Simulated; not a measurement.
## Run report: SnGeTe2, Wannier-function calculation

SnGeTe2 (P4/mmm, 4 atoms in the cell), computed with maximally localised Wannier functions of r2SCAN bands, plane waves, PAW, no spin polarisation.

The structure was built on a prototype by a generator; it need not be a known phase. The geometry comes from this level: r2SCAN. It belongs to a series of runs on one base structure; here: anion s p.

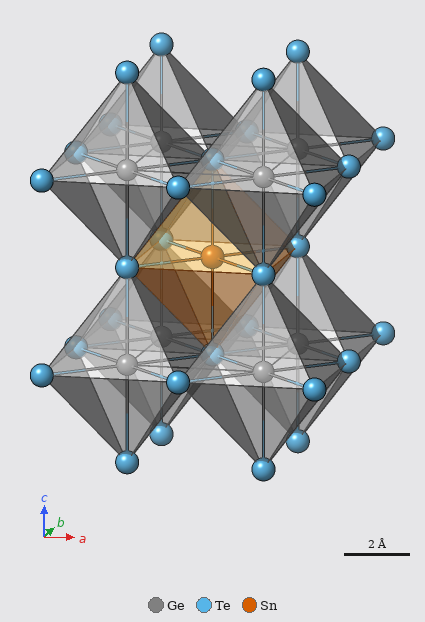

*The structure as given in the input (polyhedral view of the cell of the calculation, seen slightly off an axis; polyhedra are completed across the faces of the cell).*

## The input
```yaml
crystal:
  lattice:
    - [4.3714398947, 0.0, 0.0]
    - [0.0, 4.3714398947, 0.0]
    - [0.0, 0.0, 6.1887558758]
  atoms:
    - { symbol: Ge, position: [0.0, 0.0, 0.0] }
    - { symbol: Te, position: [0.0, 0.0, 0.5] }
    - { symbol: Sn, position: [0.5, 0.5, 0.5] }
    - { symbol: Te, position: [0.5, 0.5, 0.0] }
kpoints:
  mp_grid: { grid: [4, 4, 4] }
  band_path:
    path:
      - [[0.0, 0.0, 0.0], [0.0, 0.5, 0.0], [0.5, 0.5, 0.0], [0.0, 0.0, 0.0], [0.0, 0.0, 0.5], [0.0, 0.5, 0.5], [0.5, 0.5, 0.5], [0.0, 0.0, 0.5]]
      - [[0.0, 0.5, 0.0], [0.0, 0.5, 0.5]]
      - [[0.5, 0.5, 0.0], [0.5, 0.5, 0.5]]
    npoints: 10
hamiltonian:
  xc: r2scan
scf:
  occupations: { method: fermi_dirac, width: 0.02 }
  n_extra_bands: 6
output:
  forces: false
  stress: false
  eigenvalues: true
  wannier:
    kmesh: [4, 4, 4]
    projections: [{ species: Te, l: s, shell: 5 }, { species: Te, l: p, shell: 5 }]
    minimise: true
    write_hr: true
    conv_tol: 1.0e-08
    max_iter: 3000
```

## File wannier.win
```
! dft wannier90 interface
! projections by site (counted from 0) and shell: 1 5S, 3 5S, 1 5P, 3 5P
! states of the run's bands (counted from 1): 21-22, combinations of 23-30
! their least projectability: 0.7099
num_bands = 8
num_wann  = 8
num_iter  = 2000
conv_tol = 1e-8
conv_window = 5
guiding_centres = true
write_hr = true

begin unit_cell_cart
Ang
             4.3714398947                      0.0                      0.0
                      0.0             4.3714398947                      0.0
                      0.0                      0.0             6.1887558758
end unit_cell_cart

begin atoms_frac
Ge                       0.0                      0.0                      0.0
Te                       0.0                      0.0                      0.5
Sn                       0.5                      0.5                      0.5
Te                       0.5                      0.5                      0.0
end atoms_frac

mp_grid = 4 4 4
```

Run on 4 threads of Intel Xeon (Sapphire Rapids), 16 GiB of memory available, shared host.

Command:
```bash
dft run input.yaml --threads 4 --pin off --max-ram 3686MiB --backend cpu --events-out ev --progress --plain --runs-dir out
```

## The program's output
```
scf.n_extra_bands = 6 over 30 filled bands (N_el = 60.0): the run solves 36 bands
Engine: dft, x86_64-unknown-linux-gnu
Pseudopotentials: kind: paw
Pseudopotential: Ge, paw, valence charge 14, recommended cutoff 500 eV (meta_gga), Ge.paw
Pseudopotential: Te, paw, valence charge 16, recommended cutoff 500 eV (meta_gga), Te.paw
Pseudopotential: Sn, paw, valence charge 14, recommended cutoff 500 eV (meta_gga), Sn.paw
Functional definition: r2SCAN
  parameter k0 = 0.174
  parameter k1 = 0.065
  parameter a1 = 4.9479
  exchange = r2scan_x(k0 = k0, k1 = k1, a1 = a1)
  correlation = r2scan_c
Crystal: 4 atoms, lattice volume = 118.264 Å³
Basis set: ecut = 500 eV, 2983 PW (Γ), exchange–correlation on 128×128×192 points (64 copies of the dense FFT grid, shifted against one another)
Bands: 36, of which v1, the nominal top of the filled ones, is band 30 counted from 1 (29 counted from 0)
Symmetry: 16 space group operations
Space group: P4/mmm (ITA 123), of the structure as read, at distance tolerance 4.9e-5 Å
k-points: 18 of 64
Non-local potential: Ge, projectors of the file, l = 0: 2, l = 1: 2, l = 2: 3, l = 3: 1
Non-local potential: Te, projectors of the file, l = 0: 2, l = 1: 2, l = 2: 2, l = 3: 2
Non-local potential: Sn, projectors of the file, l = 0: 2, l = 1: 2, l = 2: 2, l = 3: 2
PAW form: soft (Blöchl's): semilocal exchange-correlation on the pseudo side does not see the compensation charge
PAW frozen core: Ge, regenerated for the run's functional (the file was generated under x = pbe(κ = 0.804, μ = 0.2195149727645171), c = pbe(β = 0.06672455060314922))
PAW frozen core: Te, regenerated for the run's functional (the file was generated under x = pbe(κ = 0.804, μ = 0.2195149727645171), c = pbe(β = 0.06672455060314922))
PAW frozen core: Sn, regenerated for the run's functional (the file was generated under x = pbe(κ = 0.804, μ = 0.2195149727645171), c = pbe(β = 0.06672455060314922))
PAW one-centre angular grid: Ge, 590 points (default); XC on 160 Gauss nodes
PAW one-centre angular grid: Te, 590 points (default); XC on 160 Gauss nodes
PAW one-centre angular grid: Sn, 590 points (default); XC on 249 of its mesh's 2787 points in the sphere
Initial density: superposition of atomic densities (neutral atoms: chi_scale 0, normalization atom), corrected by the library's trained network
Initial wavefunctions: pseudopotential atomic-orbital guess
Functional: x = r2scan, c = r2scan; τ floored in thin density (d = 2e-4 eV/Å³)
SCF iter   1: F=—  HF=-24331.574095 eV  |F-HF|=—  |Δ(HF+E_count)|=         —  Δρ=3.97e-3  dr2=1.15e-2  dr2_τ=1.20e-3  ethr=1.77e-3  ⟨swp⟩=7.2  Hψ=2728  notcnv=0
preconditioner: auto → Kerker (q_TF=auto, 2.437 Å⁻¹)  [metal: Δε(μ)=0.009 eV  Ē_g=8.552 eV  σ=0.020 eV  W_gap=0.11  n_scr=28 (ndim 8)  ℏωp=15.3 eV  f_vac=0.008  D(μ)=1.55/eV (n_scr^D=6)]
SCF iter   2: F=—  HF=-24331.591400 eV  |F-HF|=—  |Δ(HF+E_count)|=   1.73e-2  Δρ=1.90e-3  dr2=5.12e-3  dr2_τ=4.69e-5  ethr=1.92e-5  ⟨swp⟩=2.3  Hψ=1242  notcnv=0  defer=24
SCF iter   3: F=—  HF=-24331.591557 eV  |F-HF|=—  |Δ(HF+E_count)|=   1.57e-4  Δρ=1.10e-3  dr2=2.14e-3  dr2_τ=1.84e-5  ethr=8.54e-6  ⟨swp⟩=1.0  Hψ=624  notcnv=0  defer=24
SCF iter   4: F=—  HF=-24331.591496 eV  |F-HF|=—  |Δ(HF+E_count)|=   6.08e-5  Δρ=1.99e-4  dr2=7.89e-5  dr2_τ=8.37e-7  ethr=3.57e-6  ⟨swp⟩=2.0  Hψ=865  notcnv=0  defer=24
SCF iter   5: F=—  HF=-24331.591506 eV  |F-HF|=—  |Δ(HF+E_count)|=   9.92e-6  Δρ=7.30e-5  dr2=2.08e-5  dr2_τ=7.02e-8  ethr=1.31e-7  ⟨swp⟩=2.0  Hψ=803  notcnv=0  defer=24
SCF iter   6: F=—  HF=-24331.591505 eV  |F-HF|=—  |Δ(HF+E_count)|=   6.60e-7  Δρ=2.51e-5  dr2=1.86e-6  dr2_τ=2.24e-8  ethr=3.47e-8  ⟨swp⟩=2.1  Hψ=798  notcnv=0  defer=24
SCF iter   7: F=—  HF=-24331.591505 eV  |F-HF|=—  |Δ(HF+E_count)|=   2.79e-8  Δρ=1.04e-5  dr2=2.49e-7  dr2_τ=1.59e-9  ethr=3.10e-9  ⟨swp⟩=2.0  Hψ=804  notcnv=0  defer=24
SCF iter   8: F=-24331.591505 eV  HF=-24331.591505 eV  |F-HF|=2.80e-9  |Δ(HF+E_count)|=   7.02e-8  Δρ=3.15e-6  dr2=1.41e-8  dr2_τ=2.15e-10  ethr=1.67e-10  ⟨swp⟩=7.7  Hψ=2249  notcnv=0
SCF 1 converged in 8 iterations: F = -24331.591505 eV  dr2 = 1.41e-8
  greatest PAW one-centre occupation: 0.998 electrons in one spin orbital (limit 2), on the Ge atom at site 0 (counted from 0), in its partial waves of l = 2
NSCF: frozen V_eff on 93 k-points
NSCF: frozen V_eff on 22 k-points
the Wannier pass solved 22 of the 64 points of its mesh, and has the states at the others by symmetry: states obtained by the crystal's operations at points that were solved too leave a residual of 2.63e-13 eV (read by the count's bands and the next), within 6.67e-6 eV
SCF converged after 8 iterations
Free energy (F): -24331.591505 eV
Harris-Foulkes:  -24331.591505 eV  (|F-HF|=2.80e-9)
Internal energy: -24331.589792 eV  (E = F + TS)
E sigma→0 (E₀):  -24331.590649 eV
Entropy (-TS):   -0.001713 eV (-0.428 meV/atom)
Fermi energy:    9.361714 eV
--- Per-component energies (eV) ---
  E_band       = -802.379442
  E_kinetic    = 653.415275
  E_local      = -5716.031060  (includes V_loc(G=0)·N_el)
  E_nonlocal   = -239.444001
  E_hartree    = 3163.824392
  E_xc         = -673.832075
  E_vxc        = -394.964294  (∫ρ·V_xc dr)
  E_paw        = -15557.739408  (= ΣΔE_a)
  E_vpaw       = -1457.075877  (= ΣTr[D̂ρ^β])
  E_aug_tail   = -0.000063  (compensation charges beyond the density's cutoff)
  E_vtau       = 24.070252  (kinetic-family band-sum trace: ∫τ·v_τ [+ j·A + Jᵃ·Aᵃ] dr)
  E_ewald      = -5962.002116
  E_core_change = 0.219265  (= ΣΔE_core)
  E_smearing   = -0.001713  (= −TS)
  E_closure    = -0.000000  (closes the sum)
  Σ components = -24331.591505   (vs F -24331.591505, Δ=0.00e0)
--- Band table (eV; the first three rows and the last of 18) ---
  k-point 0: bands = ["-28.7271", "-28.7198", "-28.7082", "-28.7069", "-28.7069", "-28.6434", "-28.6348", "-28.6348", "-28.6334", "-28.6311", "-16.6434", "-16.6393", "-16.6365", "-16.6365", "-16.6363", "-13.3761", "-13.3636", "-13.3608", "-13.3475", "-13.3475", "-4.2085", "-2.3501", "1.9420", "3.4263", "4.5777", "5.3513", "5.3513", "7.0815", "7.0815", "7.0938", "11.9281", "12.6654", "12.6886", "12.6886", "14.6544", "14.6544"]
  k-point 1: bands = ["-28.7271", "-28.7198", "-28.7082", "-28.7069", "-28.7069", "-28.6433", "-28.6348", "-28.6348", "-28.6334", "-28.6311", "-16.6435", "-16.6393", "-16.6365", "-16.6365", "-16.6363", "-13.3759", "-13.3636", "-13.3608", "-13.3476", "-13.3476", "-4.0096", "-2.7267", "1.8464", "3.6188", "4.7441", "5.5454", "5.5454", "6.7570", "6.7570", "8.3263", "10.6873", "12.1497", "12.8157", "12.8157", "13.8694", "14.2654"]
  k-point 2: bands = ["-28.7271", "-28.7198", "-28.7081", "-28.7069", "-28.7069", "-28.6431", "-28.6348", "-28.6348", "-28.6334", "-28.6311", "-16.6435", "-16.6393", "-16.6365", "-16.6365", "-16.6363", "-13.3757", "-13.3636", "-13.3608", "-13.3478", "-13.3478", "-3.5078", "-3.3916", "1.9844", "2.9763", "5.9768", "5.9768", "6.2045", "6.2045", "6.9237", "7.3114", "11.3506", "11.7748", "12.6906", "12.9600", "13.0820", "13.0820"]
  k-point 17: bands = ["-28.7278", "-28.7176", "-28.7073", "-28.7071", "-28.7071", "-28.6424", "-28.6350", "-28.6350", "-28.6342", "-28.6291", "-16.6425", "-16.6418", "-16.6369", "-16.6369", "-16.6336", "-13.3864", "-13.3639", "-13.3502", "-13.3502", "-13.3443", "-2.2387", "-2.1603", "0.6667", "1.6406", "4.0440", "4.0440", "4.3721", "4.3721", "8.2148", "8.7272", "9.8610", "10.4992", "14.6038", "14.6038", "14.6530", "14.6530"]
Wannier search: line search 1 of at most 3000: gauge-dependent spread (as the search counts it) 6.6084443 Å², largest recent change 4.8e-1 Å² and fall left 1.3e-3 Å² against conv_tol 1.0e-8 Å², 0 stops escaped
Wannier search: line search 100 of at most 3000: gauge-dependent spread (as the search counts it) 3.9745807 Å², largest recent change 8.2e-8 Å² and fall left 5.9e-9 Å² against conv_tol 1.0e-8 Å², 1 stop escaped
WARN: [file] 106 periodic images of 98 elements of H(R) lie 4.88e-4 to 1.95e-3 Å beyond their element's nearest image, near the 9.77e-4 Å window within which an element is shared among its images; whether they share it moves the interpolated H(k) by 2.0e-1 eV (Frobenius norm, root mean square over the Brillouin zone); at the model's own mesh points H(k) does not change
```

## File wannier.spreads.toml
```
omega_i_ang2 = 22.284594891082946
omega_d_ang2 = 0.008776296489981746
omega_od_ang2 = 3.9658038399661275
omega_total_ang2 = 26.259175027539055
least_projectability = 0.7098823977772883
b_vectors_match_mmn = true
n_iter = 117
converged = true
rejected_fitted_steps = 1

[[wannier]]
r = [0.32095815144974116, -0.5701300544871096, 2.8973874233294183]
spread = 3.0625522021405516

[[wannier]]
r = [0.3188935564974239, 0.5713629386838944, 2.897536655361902]
spread = 3.0626280716435677

[[wannier]]
r = [-0.6612338322921404, -0.001110361416882038, 2.9140432013504025]
spread = 3.0730371413299373

[[wannier]]
r = [1.565432164811764, 2.1852158117707914, -0.30024306820960656]
spread = 3.2101149089554806

[[wannier]]
r = [2.5308404937665356, 2.7232390203894408, -0.15731642838842455]
spread = 3.2739804624856745

[[wannier]]
r = [2.5314826899931426, 1.648656519070558, -0.15706199156500533]
spread = 3.2741897294730204

[[wannier]]
r = [0.0075987552461681766, -0.00004699441158306503, 3.7042291217145835]
spread = 3.6022174582066366

[[wannier]]
r = [2.117890076381421, 2.1857772057998934, 0.6479638835182405]
spread = 3.7004550533037417

[[curvature_check]]
after_line_search = 9
omega_tilde_before_ang2 = 6.604937740947905
krylov_steps = 43
lowest_ritz_value_ang2 = -3.6640800025394844
residual_ang2 = 2.2019782972455454e-10
settled = true
first_negative_step = 3
curvature_along_ang2 = -3.6344560715501224
angle_rad = 1.3015708406509203
omega_tilde_after_ang2 = 4.284812691623071
outcome = "escaped"

[[curvature_check]]
after_line_search = 117
omega_tilde_before_ang2 = 3.974580136456109
krylov_steps = 39
lowest_ritz_value_ang2 = 0.0004970162596276807
residual_ang2 = 2.5820494983254395e-12
settled = true
outcome = "no-negative-curvature"
```

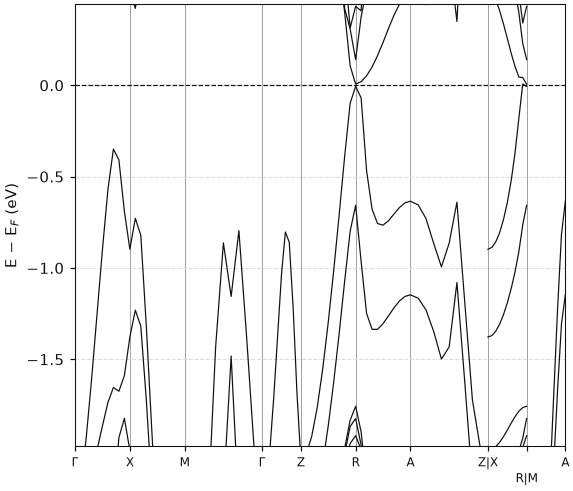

*Band structure along Γ–X–M–Γ–Z–R–A–Z|X–R|M–A, with energies from the Fermi level.*

## Results in brief

| quantity | value |
| --- | --- |
| outcome | converged |
| space group (tolerance 0.01 Å) | P4/mmm (123) |
| electrons treated | 60 |
| free energy | −24331.5915 eV |
| total spread of the Wannier functions | 26.259 Å² |
| Fermi energy | 9.362 eV |
| band gap | none (metallic) |
| wall time | 5.5 s (CPU time 21 s) |
| peak memory | 0.77 GiB |
